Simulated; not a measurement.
# Adsorbates on W(100) at a quarter monolayer

Which adsorbates raise and which lower the work function of W(100), and does electronegativity tell?

Set-up. Plane waves with PAW datasets (the program's set soft_2), PBE; unreconstructed slabs of 5 layers at the tabulated experimental lattice constant with the lower two held, one adsorbate in a 2×2 cell relaxed from the site named, 6×6 k-points (12×12 for the clean 1×1 cell), 18 Å of vacuum, dipole correction. The dipole per adsorbate is the change of the cell's dipole; electronegativities are Pauling's.

Results:

| system | starting site | electronegativity, adsorbate less metal | clean (eV) | covered (eV) | change (eV) | dipole per adsorbate (D) |
| --- | --- | --- | --- | --- | --- | --- |
| Cs/W(100) | hollow | −1.57 | 4.14 | 1.55 | −2.59 | +2.72 |
| K/W(100) | hollow | −1.54 | 4.14 | 1.85 | −2.29 | +2.41 |
| Ba/W(100) | hollow | −1.47 | 4.14 | 1.91 | −2.23 | +2.35 |
| Ca/W(100) | hollow | −1.36 | 4.14 | 2.42 | −1.72 | +1.81 |
| La/W(100) | hollow | −1.26 | 4.14 | 2.58 | −1.56 | +1.63 |
| Y/W(100) | hollow | −1.14 | 4.14 | 2.66 | −1.48 | +1.55 |
| Na/W(100) | hollow | −1.43 | 4.14 | 2.79 | −1.35 | +1.41 |
| Li/W(100) | hollow | −1.38 | 4.14 | 3.60 | −0.54 | +0.55 |
| Mg/W(100) | hollow | −1.05 | 4.14 | 3.81 | −0.33 | +0.34 |
| I/W(100) | hollow | +0.30 | 4.14 | 3.87 | −0.27 | +0.27 |
| O/W(100) | hollow | +1.08 | 4.14 | 3.91 | −0.23 | +0.26 |
| N/W(100) | hollow | +0.68 | 4.14 | 4.05 | −0.09 | +0.09 |
| Br/W(100) | hollow | +0.60 | 4.14 | 4.06 | −0.08 | +0.07 |
| S/W(100) | hollow | +0.22 | 4.14 | 4.07 | −0.08 | +0.08 |
| Cl/W(100) | hollow | +0.80 | 4.14 | 4.18 | +0.04 | −0.06 |
| F/W(100) | hollow | +1.62 | 4.14 | 4.20 | +0.06 | −0.08 |
| C/W(100) | hollow | +0.19 | 4.14 | 4.27 | +0.13 | −0.15 |
| P/W(100) | hollow | −0.17 | 4.14 | 4.33 | +0.19 | −0.21 |

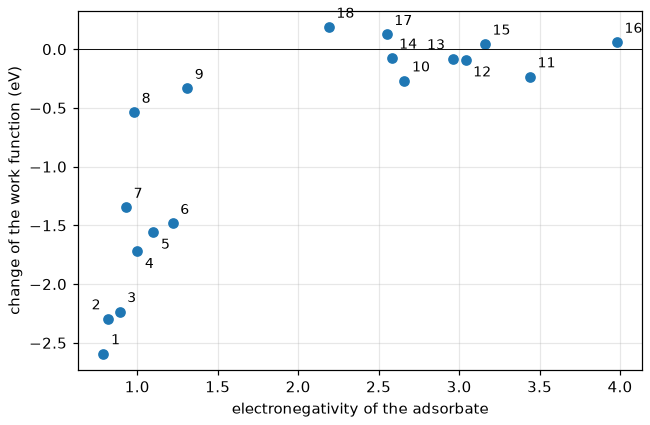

Change of the work function at 0.25 ML.

**Reading.** The change runs from −2.59 eV (Cs/W(100)) to +0.19 eV (P/W(100)); falls of over 0.15 eV: 11, rises: 1, in between: 6. Over all rows it follows the electronegativity of the adsorbate loosely (correlation 0.81); among the 9 adsorbates with an electronegativity over 1.8 alone the correlation is −0.21. Of the 6 adsorbates whose electronegativity passes the metal's by 0.25 or more, 0 raise it by over 0.15 eV. A positive dipole has its positive end outwards. Worked for Cs/W(100): +2.72 D is +0.566 e·Å, one in 39.9 Å², and the Helmholtz step −180.95 V·Å × p/A is −2.57 eV against a change of −2.59 eV; what is left is a shift on the thin slab's other side.

Caveats: One starting site was run; real layers may sit elsewhere, sink into the surface or rebuild it. Changes under about 0.15 eV are within the error of slabs this thin. The runs are without spin. The table is a selection: not every member that was run is listed.

Wall times in the study that this comes from, which may hold more runs than are used here (PBE, cutoff 420 eV), on shared hosts:

| run | formula | atoms | k-mesh | hardware | runs | wall time |
| --- | --- | --- | --- | --- | --- | --- |
| relaxation of atoms | W | 5 | 12×12×1 | 4 threads of AMD EPYC 9R45 (Zen 5) | 1 | 8.2 s |
| relaxation of atoms and DOS | CsW20 | 21 | 6×6×1 | 4 threads of AMD EPYC 9R45 (Zen 5) | 1 | 2.5 min |
| relaxation of atoms | various | 5 to 46 | 4×4×1 to 12×12×1 | 4 threads of Arm Neoverse V1 | 15 | 29 s to 50 min each |
| relaxation of atoms and DOS | various | 21 to 22 | 6×6×1 | 4 threads of Arm Neoverse V1 | 10 | 5.6 to 12 min each |
| relaxation of atoms | W; W5N; W5F | 5 to 6 | 12×12×1 | 4 threads of Intel Xeon Platinum 8259CL at 2.50GHz (Skylake/Cascade Lake) | 5 | 23 to 49 s each |
| relaxation of atoms and DOS | BaW20; W20N; W20F | 21 | 6×6×1 | 4 threads of Intel Xeon Platinum 8259CL at 2.50GHz (Skylake/Cascade Lake) | 3 | 4.1 to 6 min each |
| relaxation of atoms | W; W5Br | 5 to 6 | 12×12×1 | 4 threads of Intel Xeon Platinum 8488C (Sapphire Rapids) | 3 | 18 to 22 s each |
| relaxation of atoms and DOS | CaW20; W20Br | 21 | 6×6×1 | 4 threads of Intel Xeon Platinum 8488C (Sapphire Rapids) | 2 | 3.5 to 5.2 min each |
| relaxation of atoms | W; LaW45 | 5 to 46 | 4×4×1 to 12×12×1 | 4 threads of Intel Xeon 6975P-C (Granite Rapids) | 2 | 19 s to 22 min each |
| relaxation of atoms and DOS | LaW20; LaW10 | 21 to 22 | 6×6×1 | 4 threads of Intel Xeon 6975P-C (Granite Rapids) | 2 | 4.5 to 5.3 min each |
| relaxation of atoms | various | 5 to 46 | 4×4×1 to 12×12×1 | 4 threads of AMD EPYC 9R14 (Zen 4) | 6 | 15 s to 35 min each |
| relaxation of atoms and DOS | various | 21 to 22 | 6×6×1 | 4 threads of AMD EPYC 9R14 (Zen 4) | 4 | 2.1 to 5.5 min each |
| relaxation of atoms | W; W5I | 5 to 6 | 12×12×1 | 4 threads of Arm Neoverse V2 | 2 | 27 to 55 s each |
| relaxation of atoms and DOS | W20I | 21 | 6×6×1 | 4 threads of Arm Neoverse V2 | 1 | 6.1 min |
